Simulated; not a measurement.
# SnO2 monolayer (2H) under uniaxial strain along a, the zigzag direction, with the width clamped, part 2 of 3

Wanted: the shifts of the zone-centre modes of SnO2 monolayer (2H) with strain.

DFT PBE, scalar-relativistic, plane waves, PAW; PAW set soft_1.

So far. Step 3 (Relaxation): Little changed from the start: no atom moved by 0.005 Å and no cell edge by 0.1 %.

### 4. Tight relaxation

Phonons need small forces and stress, so the relaxation is finished with tight tolerances on 12×12×1 k points.

The input, input.yaml:

```yaml
crystal:
  lattice:
    - [3.1015086663, 0.0, 0.0]
    - [-1.5507543331, 2.6859852951, 0.0]
    - [0.0, 0.0, 28.7]
  atoms:
    - { symbol: Sn, position: [0.3333333333, 0.6666666667, 0.3484320557] }
    - { symbol: O, position: [0.6666666667, 0.3333333333, 0.3912981121] }
    - { symbol: O, position: [0.6666666667, 0.3333333333, 0.3055659994] }
  periodic: [true, true, false]
kpoints:
  mp_grid: { grid: [12, 12, 1] }
hamiltonian:
  xc: pbe
  pseudopotentials: { kind: paw, paw: { folder: soft_1 } }
scf:
  occupations: { method: fixed }
output:
  forces: true
  stress: true
  eigenvalues: true
  write_density: true
  write_potential: true
  elf: true
  volumetric_format: npy
relax:
  adjacent_minimum: "off"
  f_tol: 0.001
  max_steps: 60
  cell: { stress_2d_tol: 0.002 }
```

On the command line:

```bash
> dft run input.yaml --threads 4 --pin off --max-ram 16384MiB --backend cpu --events-out ev --progress --plain --runs-dir out
```

Numbers of over 12 decimals in the logs are rounded to 6 here.

Log:

```text
[...]
Crystal: 3 atoms, lattice volume = 239.088 Å³
Basis set: ecut = 420 eV, 4631 PW (Γ), exchange–correlation on 48×48×384 points (8 copies of the dense FFT grid, shifted against one another)
Bands: 17, of which v1, the nominal top of the filled ones, is band 13 counted from 1 (12 counted from 0)
Symmetry: 12 space group operations
[...]
--- Relaxed structure (2 steps of the walk, 2 accepted, 1 SCFs on fresh bases) ---
[...]
cell:  # Å, volume = 239.0757 Å³
    - [3.101426, -2.8866840810914262e-11, 0]
    - [-1.550713, 2.685914, 0]
    - [0, 0, 28.7]
  atoms:
    - { symbol: Sn, position: [0.333333, 0.666667, 0.348432] }
    - { symbol: O, position: [0.666667, 0.333333, 0.391299] }
    - { symbol: O, position: [0.666667, 0.333333, 0.305565] }
[key lines of the parts left out:]
SCF converged after 9 iterations
Free energy (F): -7157.152818 eV
Fermi energy:    -8.451825 eV
P = ½ c Tr σ = 0.0004 N/m
```

It took 9.5 s on 4 threads of Arm Neoverse V1, shared host; peak memory 0.51 GiB.

Little changed from the start: no atom moved by 0.005 Å and no cell edge by 0.1 %.

Numbers from this step:

```
gap on the k-mesh : 0.6505 eV
```

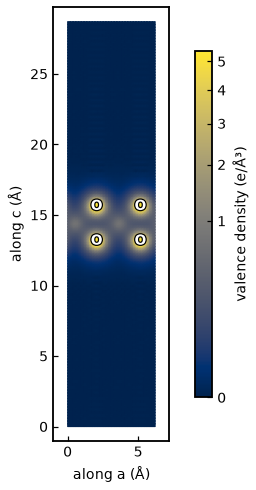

Valence density in the ac plane at fractional y = 0.333, with atoms of O within 0.2 Å of it. It is the smooth field of the valence electrons, not physical close to the nuclei. The colour scale is stretched toward low values.

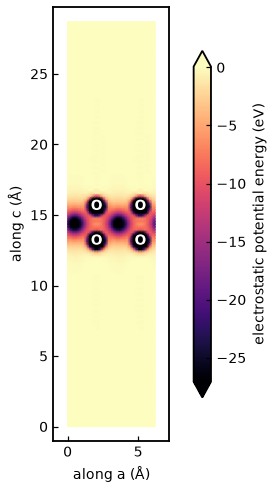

Electrostatic potential energy in the ac plane at fractional y = 0.333, with atoms of O within 0.2 Å of it. With pseudopotentials it is smooth inside the atoms' cores, unlike the true potential.

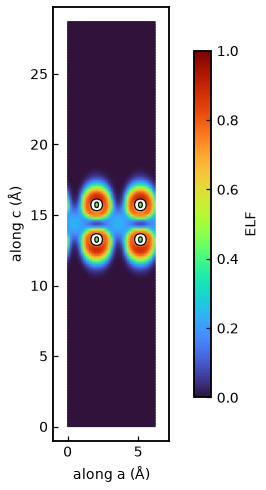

ELF in the ac plane at fractional y = 0.333, with atoms of O within 0.2 Å of it. It is the smooth field of the valence electrons, not physical close to the nuclei.

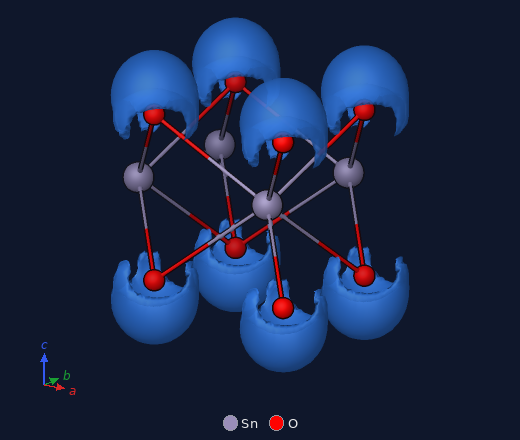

Surface of ELF = 0.81. 2×2×1 cells are drawn.

The largest force component left is 0.57 meV/Å, within the tolerances set.

### 5. Zone-centre response at rest

The force constants come from the linear response of the density to a displacement.

The modes at rest are the reference of the series.

input.yaml, the sections that differ from step 4:

```yaml
crystal:
  lattice:
    - [3.1014260212, 0.0, 0.0]
    - [-1.5507130106, 2.6859137224, 0.0]
    - [0.0, 0.0, 28.7]
  atoms:
    - { symbol: Sn, position: [0.3333333333, 0.6666666667, 0.3484320557] }
    - { symbol: O, position: [0.6666666667, 0.3333333333, 0.3912986974] }
    - { symbol: O, position: [0.6666666667, 0.3333333333, 0.3055654141] }
  periodic: [true, true, false]
output:
  eigenvalues: true
phonons:
  method: dfpt
# kpoints, hamiltonian, scf: as in step 4
# relax: removed
```

Log:

```text
Warning: crystal.symmetry: narrowed to the stabiliser of the run's FFT grids — unitary ops 12 → 6. A phonons.method: dfpt run fills in the rows of the dynamical matrix that it does not solve by its symmetry operations, which is exact only for operations that map its FFT grids onto themselves: filled in by any other, the frequencies could depend on the order in which like atoms are typed, or, by more than the grids' own error, on where the crystal sits among the grids' points. Excluded: 6 operations. The run can therefore solve more perturbations, solve them on more k-points, or both, and cost more. [rest of the remark cut]
[...]
Crystal: 3 atoms, lattice volume = 239.076 Å³
Basis set: ecut = 420 eV, 4631 PW (Γ), exchange–correlation on 48×48×384 points (8 copies of the dense FFT grid, shifted against one another)
Bands: 17, of which v1, the nominal top of the filled ones, is band 13 counted from 1 (12 counted from 0)
Symmetry: 12 space group operations
k-points: 43 of 144 (irreducible under 2 space group operations, time reversal used)
[...]
SCF iter   1: F=—  HF=-7160.094271 eV  |F-HF|=—  |Δ(HF+E_count)|=         —  Δρ=6.22e-2  dr2=1.12e1  ethr=3.10e-3  ⟨swp⟩=7.1  Hψ=4348  notcnv=0  defer=86
[...]
SCF iter  10: F=-7157.152818 eV  HF=-7157.152818 eV  |F-HF|=4.37e-11  |Δ(HF+E_count)|=  6.81e-10  Δρ=1.74e-7  dr2=2.89e-11  ethr=1.00e-12  ⟨swp⟩=21.3  Hψ=9684  notcnv=0
SCF 1 converged in 10 iterations: F = -7157.152818 eV  dr2 = 2.89e-11
  Residual-converged pass: ⟨swp⟩=1.0  Hψ=905  notcnv=0  max |occ|·‖R‖ = 7.0e-9 eV (tolerance 1.0e-8 eV)  dr2=2.89e-11  dr2_onsite=2.75e-12  max |Δocc| = 0.0e0
[...]
DFPT response loops at Γ: preconditioner auto → none (the input reference at scf.mixing.eps_inf says where Resta's filter doesn't serve); β = 0.50; Broyden in place of MSR1
SCF converged after 10 iterations
Free energy (F): -7157.152818 eV
[...]
Internal energy: -7157.152818 eV  (E = F + TS)
E sigma→0 (E₀):  -7157.152818 eV
Fermi energy:    -8.451821 eV
[...]
--- Band table (eV; the first three rows and the last of 43) ---
  k-point 0: bands = [... 9 lower, -9.8231, -9.2641, -9.2641, -9.1266, -7.8013, -2.7600, -0.3422, -0.1030]
  k-point 1: bands = [... 9 lower, -9.9164, -9.5303, -9.2761, -9.0836, -7.3850, -2.4251, -0.2197, 0.0404]
  k-point 2: bands = [... 9 lower, -10.1652, -10.1564, -9.3087, -8.9752, -6.6206, -1.6006, -0.1624, 0.2819]
  k-point 42: bands = [... 9 lower, -11.6832, -11.5108, -10.0012, -8.5221, -4.4221, -3.0666, 1.0083, 1.4317]
--- Phonons (Γ-DFPT): 6 representative perturbations + reference, on 43 of 144 k-points (Σ response iterations 27) ---
  ASR residual: 1.017e-4 → 0.000e0 eV/Å²; symmetrization residual: 1.064e-5 eV/Å²
  The last average, over the group as it would stand without the narrowing to the FFT grids, took up to 1.025e-6 eV/Å² of the zone centre's force constants
  ASR residual per site (eV/Å²): 1.02e-4 4.74e-5 5.84e-5
  Γ frequencies (cm⁻¹): -69.36 -69.36 0.00 0.00 0.00 324.90 324.90 513.36 619.65
  non-analytic LO–TO correction: not included (Born effective charges unavailable; polar crystals: no LO–TO splitting at Γ)
```

Elapsed: 36 s, on 4 threads; peak memory 0.96 GiB.

Numbers from this step:

```
sum-rule residual before enforcement                    : 1.02e-4 eV/Å²
point group                                             : -6m2
highest optical mode at the zone centre (no LO-TO term) : 619.6 cm⁻¹
lowest optical zone-centre mode                         : -69.36 cm⁻¹
```

Without the LO-TO term. Patterns of degenerate modes are one choice out of their space. The modes at Γ (shares of kinetic energy by element, %) (negative means imaginary):

| mode | frequency (cm⁻¹) | symmetry | Sn % | O % |
| --- | --- | --- | --- | --- |
| 1 | -69.4 | E'' | 0 | 100 |
| 2 | -69.4 | E'' | 0 | 100 |
| 3 | 0.0 | acoustic | 79 | 21 |
| 4 | 0.0 | acoustic | 79 | 21 |
| 5 | 0.0 | acoustic | 79 | 21 |
| 6 | 324.9 | E' | 21 | 79 |
| 7 | 324.9 | E' | 21 | 79 |
| 8 | 513.4 | A2'' | 21 | 79 |
| 9 | 619.6 | A1' | 0 | 100 |

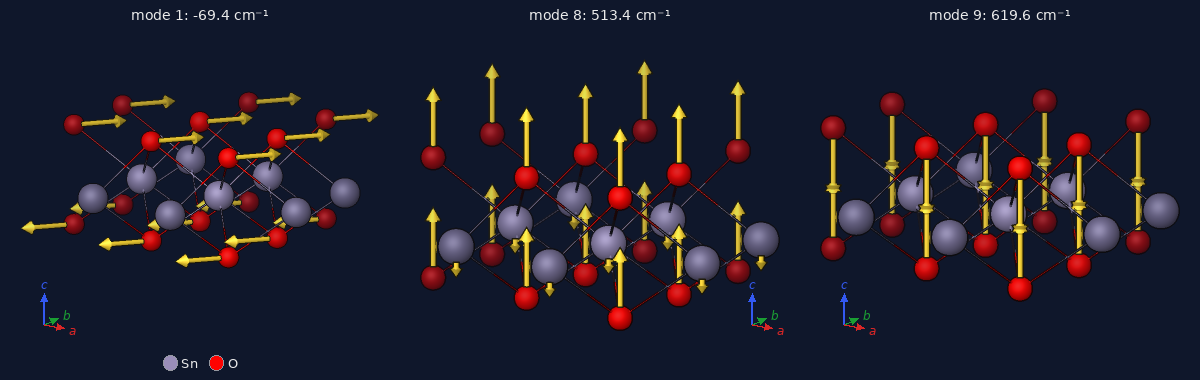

Displacement patterns of modes 1, 8 and 9 at Γ; arrows are exaggerated. 2×2×1 cells are drawn. Some periodic images of atoms are drawn too.

Before it was imposed, the acoustic sum rule was missed by 1.0e-4 eV/Å². Small misses are needed for a sound result but don't prove that mesh and cutoff are converged. The lowest optical mode is imaginary, 69.4i cm⁻¹, so the energy falls along it.

### 6. A member of the series: uniaxial strain of +5 % along a, the zigzag direction, with the width clamped

The cell takes a uniaxial strain of +5 % along a, the zigzag direction, with the width clamped. The cell is held, and the atoms relax in it.

The input, input.yaml:

```yaml
crystal:
  lattice:
    - [3.2564973223, 0.0, 0.0]
    - [-1.6282486611, 2.6859137224, 0.0]
    - [0.0, 0.0, 28.7]
  atoms:
    - { symbol: Sn, position: [0.3321384996, 0.6642769993, 0.3484320557] }
    - { symbol: O, position: [0.6672640835, 0.3345281671, 0.3911473474] }
    - { symbol: O, position: [0.6672640835, 0.3345281671, 0.3057167641] }
  periodic: [true, true, false]
kpoints:
  mp_grid: { grid: [12, 12, 1] }
hamiltonian:
  xc: pbe
  pseudopotentials: { kind: paw, paw: { folder: soft_1 } }
scf:
  occupations: { method: gaussian, width: 0.02 }
output:
  forces: true
  stress: true
  eigenvalues: true
relax:
  adjacent_minimum: "off"
  f_tol: 0.001
  max_steps: 60
```

Log:

```text
[...]
--- Relaxed structure (4 steps of the walk, 4 accepted, 0 SCFs on fresh bases) ---
  F+E_penalty+E_count = -7157.06224587 eV   max|allowed force component| = 9.124e-4 eV/Å
  cell:  # Å, volume = 251.0295 Å³
    - [3.2564973223, -3.0310971538957847e-11, 0.0]
    - [-1.628248661125, 2.685914, 0.0]
    - [0.0, 0.0, 28.7]
  atoms:
    - { symbol: Sn, position: [0.332067, 0.664135, 0.348432] }
    - { symbol: O, position: [0.667300, 0.334599, 0.391125] }
    - { symbol: O, position: [0.667300, 0.334599, 0.305739] }
[key lines of the parts left out:]
SCF converged after 4 iterations
Free energy (F): -7157.062246 eV
Fermi energy:    -8.117423 eV
P = ½ c Tr σ = -4.4088 N/m
```

Wall time 19 s (4 threads); peak memory 0.59 GiB; 75 s of CPU time.

No atom moved by 0.005 Å in the relaxation.

This step gave:

* gap on the k-mesh: 0.3225 eV
* area per atom: 2.916 Å²

The largest force component left is 0.91 meV/Å.

### 7. Modes of this member: uniaxial strain of +5 % along a, the zigzag direction, with the width clamped

The zone-centre modes follow for uniaxial strain of +5 % along a, the zigzag direction, with the width clamped.

input.yaml, the sections that differ from step 6:

```yaml
crystal:
  lattice:
    - [3.2564973223, 0.0, 0.0]
    - [-1.6282486611, 2.6859137224, 0.0]
    - [0.0, 0.0, 28.7]
  atoms:
    - { symbol: Sn, position: [0.3320673726, 0.6641347452, 0.3484320557] }
    - { symbol: O, position: [0.6672996471, 0.3345992942, 0.3911249298] }
    - { symbol: O, position: [0.6672996471, 0.3345992942, 0.3057391817] }
  periodic: [true, true, false]
scf:
  occupations: { method: fixed }
output:
  eigenvalues: true
phonons:
  method: dfpt
# kpoints, hamiltonian: as in step 6
# relax: removed
```

Log:

```text
[...]
Crystal: 3 atoms, lattice volume = 251.029 Å³
Basis set: ecut = 420 eV, 4943 PW (Γ), exchange–correlation on 48×48×384 points (8 copies of the dense FFT grid, shifted against one another)
Bands: 17, of which v1, the nominal top of the filled ones, is band 13 counted from 1 (12 counted from 0)
Symmetry: 4 space group operations
k-points: 43 of 144 (irreducible under 2 space group operations, time reversal used)
[...]
SCF iter   1: F=—  HF=-7160.064448 eV  |F-HF|=—  |Δ(HF+E_count)|=         —  Δρ=6.09e-2  dr2=1.15e1  ethr=3.10e-3  ⟨swp⟩=6.8  Hψ=4245  notcnv=0  defer=85
[...]
SCF iter  10: F=-7157.062246 eV  HF=-7157.062246 eV  |F-HF|=2.55e-11  |Δ(HF+E_count)|=  5.86e-10  Δρ=9.38e-8  dr2=1.11e-11  ethr=1.00e-12  ⟨swp⟩=22.8  Hψ=8799  notcnv=0
SCF 1 converged in 10 iterations: F = -7157.062246 eV  dr2 = 1.11e-11
[...]
SCF converged after 10 iterations
Free energy (F): -7157.062246 eV
[...]
Internal energy: -7157.062246 eV  (E = F + TS)
E sigma→0 (E₀):  -7157.062246 eV
Fermi energy:    -8.279068 eV
[...]
--- Band table (eV; the first three rows and the last of 43) ---
  k-point 0: bands = [... 9 lower, -9.7297, -9.2768, -9.1372, -8.8524, -7.9566, -3.0912, -0.3594, -0.1178]
  k-point 1: bands = [... 9 lower, -10.0107, -9.3835, -9.2924, -8.8201, -7.5538, -2.7637, -0.2351, 0.0232]
  k-point 2: bands = [... 9 lower, -10.2786, -9.9699, -9.3346, -8.7244, -6.8308, -1.9642, -0.3585, 0.1738]
  k-point 42: bands = [... 9 lower, -11.4186, -11.3298, -9.8771, -8.3513, -4.7047, -2.9783, 0.8338, 0.8681]
[...]
ASR residual: 1.299e-4 → 0.000e0 eV/Å²; symmetrization residual: 1.458e-5 eV/Å²
[...]
ASR residual per site (eV/Å²): 1.30e-4 2.34e-5 2.36e-5
  Γ frequencies (cm⁻¹): -193.21 -121.97 0.00 0.00 0.00 276.35 306.03 477.70 612.89
[...]
```

Wall time 50 s (4 threads); peak memory 0.98 GiB; 3.2 min of CPU time.

Numbers from this step:

```yaml
gap_on_the_k_mesh: 0.3224 eV
sum_rule_residual_before_enforcement: 1.30e-4 eV/Å²
point_group: mm2
highest_optical_mode_at_the_zone_centre_no_lo_to_term: 612.9 cm⁻¹
lowest_optical_zone_centre_mode: -193.2 cm⁻¹
```

Without the LO-TO term. Patterns of degenerate modes are one choice out of their space. Modes at Γ, with each element's share of the kinetic energy (negative means imaginary):

```
mode  frequency (cm⁻¹)  symmetry  Sn %  O %
   1            -193.2        A2     0  100
   2            -122.0        B1     0  100
   3               0.0  acoustic    79   21
   4               0.0  acoustic    79   21
   5               0.0  acoustic    79   21
   6             276.4        B2    21   79
   7             306.0        A1    21   79
   8             477.7        B1    21   79
   9             612.9        A1     0  100
```

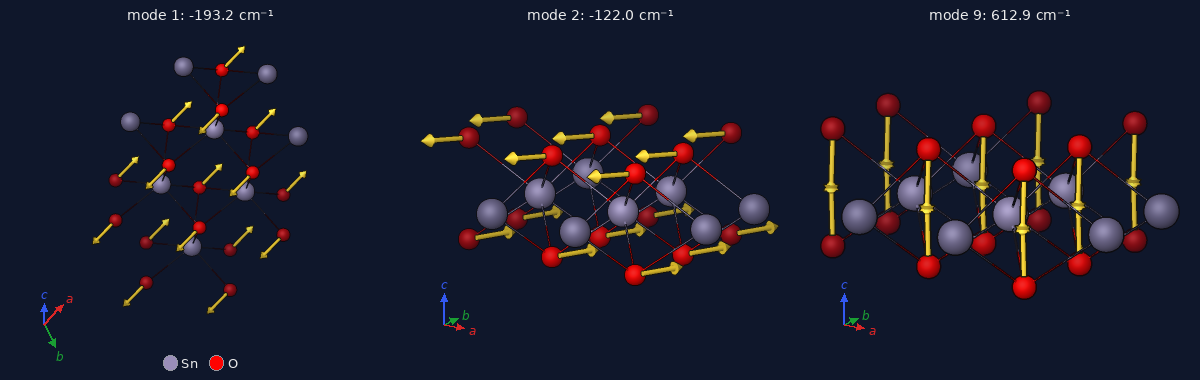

Displacement patterns of modes 1, 2 and 9 at Γ; arrows are exaggerated. 2×2×1 cells are drawn. Some periodic images of atoms are drawn too.

The lowest optical mode is imaginary, 193.2i cm⁻¹, so the energy falls along it, and the highest lies at 612.9 cm⁻¹.

### 8. Relaxation of a member: uniaxial strain of -3 % along a, the zigzag direction, with the width clamped

The cell takes a uniaxial strain of -3 % along a, the zigzag direction, with the width clamped. The cell is held, and the atoms relax in it.

The input, input.yaml:

```yaml
crystal:
  lattice:
    - [3.0083832406, 0.0, 0.0]
    - [-1.5041916203, 2.6859137224, 0.0]
    - [0.0, 0.0, 28.7]
  atoms:
    - { symbol: Sn, position: [0.3344062037, 0.6688124073, 0.3484320557] }
    - { symbol: O, position: [0.6661302315, 0.332260463, 0.3914078372] }
    - { symbol: O, position: [0.6661302315, 0.332260463, 0.3054562743] }
  periodic: [true, true, false]
kpoints:
  mp_grid: { grid: [12, 12, 1] }
hamiltonian:
  xc: pbe
  pseudopotentials: { kind: paw, paw: { folder: soft_1 } }
scf:
  occupations: { method: gaussian, width: 0.02 }
output:
  forces: true
  stress: true
  eigenvalues: true
relax:
  adjacent_minimum: "off"
  f_tol: 0.001
  max_steps: 60
```

Log:

```text
[...]
Crystal: 3 atoms, lattice volume = 231.903 Å³
Basis set: ecut = 420 eV, 4467 PW (Γ), exchange–correlation on 48×48×384 points (8 copies of the dense FFT grid, shifted against one another)
Bands: 17, of which v1, the nominal top of the filled ones, is band 13 counted from 1 (12 counted from 0)
Symmetry: 4 space group operations
[...]
--- Relaxed structure (5 steps of the walk, 5 accepted, 0 SCFs on fresh bases) ---
  F+E_penalty+E_count = -7157.11471213 eV   max|allowed force component| = 3.139e-4 eV/Å
  cell:  # Å, volume = 231.9034 Å³
    - [3.0083832406, 0.0, 0.0]
    - [-1.5041916203, 2.6859137224, 0.0]
    - [0.0, 0.0, 28.7]
  atoms:
    - { symbol: Sn, position: [0.335051, 0.670101, 0.348432] }
    - { symbol: O, position: [0.665808, 0.331616, 0.391471] }
    - { symbol: O, position: [0.665808, 0.331616, 0.305393] }
[key lines of the parts left out:]
SCF converged after 4 iterations
Free energy (F): -7157.114712 eV
Fermi energy:    -8.141306 eV
P = ½ c Tr σ = 3.3142 N/m
```

Elapsed: 24 s, on 4 threads; peak memory 0.57 GiB; 93 s of CPU time.

Hardly anything moved in the relaxation; the energy changed by under 0.2 meV an atom.

Numbers from this step:

```
gap on the k-mesh : 0.8391 eV
area per atom     : 2.693 Å²
```

The largest force component left is 0.31 meV/Å.

[end of part 2 of 3]

[Logs are printed without paths, hosts, clocks, repeated set-up lines and the standing remarks that a program may print on its own settings, such as how far it seeks lower states.]

[Hosts, paths, dates, database ids (printed as entryN), source tags and the programs' standing remarks are cut or masked in the printed files.]
